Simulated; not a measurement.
# States layer by layer in Cl/Al(110)

The density of states of Cl/Al(110), projected onto the atoms of each layer (PBE, 4 × 5 k-points in the plane). Symbols along the top name the layers, the dashed line is the Fermi level. The brightest or darkest 1 % of values share one colour.

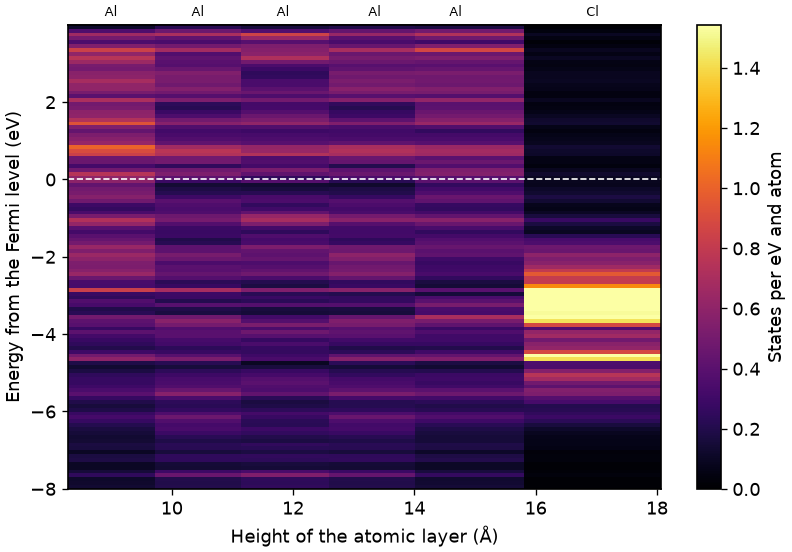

The filled Cl states in this window gather around −3.2 eV: 62 % of them lie within 0.75 eV of it. Within 1 eV of the Fermi level the Al layer at 9.0 Å has the most states, 0.55 per eV and atom, and the Cl layer at 16.9 Å the fewest, 0.10. There is one Cl atom to 23.2 Å² of surface. Cl sits on the upper face alone, on top of metal atoms; whether it would rather sit elsewhere isn't told here. The lower face is bare.

Unless a measurement is named, the values are calculated.

The run (relaxation of atoms and DOS, PBE, Al10Cl, 22 atoms, k-mesh 4×5×1, cutoff 420 eV) took 1.7 min on 4 threads of Intel Xeon Platinum 8488C (Sapphire Rapids), shared host.
